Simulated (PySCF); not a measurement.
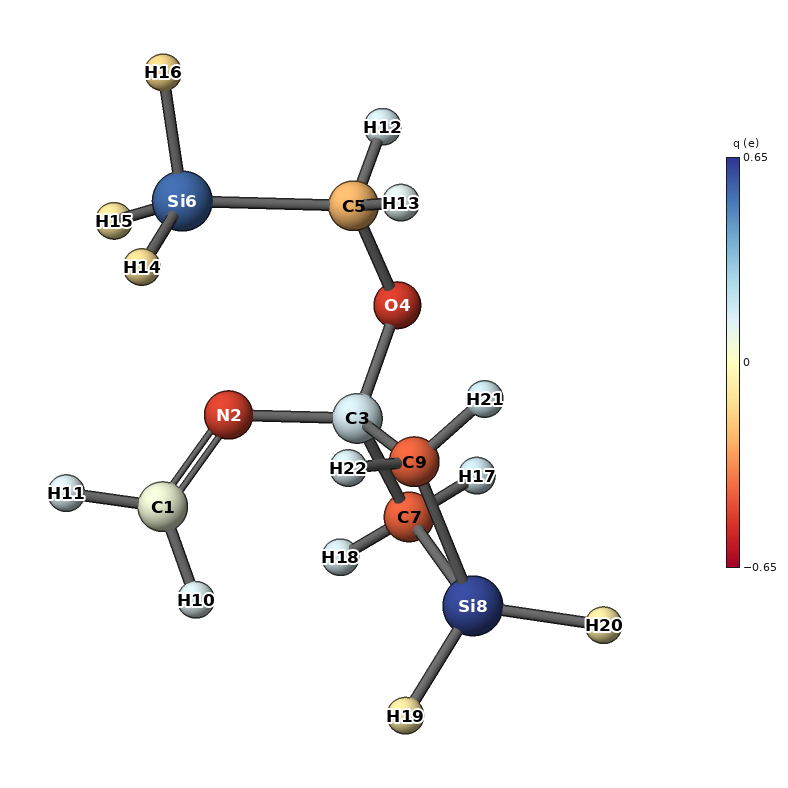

Atoms are coloured by their Mulliken charges. The geometry was computed by an optimisation with GFN2-xTB. No frequency run is at hand to confirm it as a minimum. Method: PBE0/pcSseg-1, gas phase (PySCF 2.14.0).

> Which atom carries the highest charge (most positive or least negative)?

Si8 (0.60 e).

> And the lowest?

O4 (−0.49 e).

Give the Mulliken charges atom by atom.

| atom | value (e) |
| --- | --- |
| C1 | 0.06 |
| N2 | −0.47 |
| C3 | 0.15 |
| O4 | −0.49 |
| C5 | −0.22 |
| Si6 | 0.53 |
| C7 | −0.40 |
| Si8 | 0.60 |
| C9 | −0.40 |
| H10 | 0.13 |
| H11 | 0.13 |
| H12 | 0.14 |
| H13 | 0.11 |
| H14 | −0.11 |
| H15 | −0.09 |
| H16 | −0.13 |
| H17 | 0.16 |
| H18 | 0.14 |
| H19 | −0.07 |
| H20 | −0.07 |
| H21 | 0.16 |
| H22 | 0.14 |

Mulliken values depend strongly on the basis set and can even reverse the polarity of a bond. The geometry is semi-empirical. Around Si such bond lengths and angles can be off by a tenth of an ångström or more and by several degrees, and values that hang on the shape move with them.

Run time: the PBE0/pcSseg-1 NMR shielding run behind this (22 atoms in its input) needed 2 min of wall time on one thread of Arm Neoverse N1, with a peak memory of 1.1 GiB. The host was shared, so the time is rough.
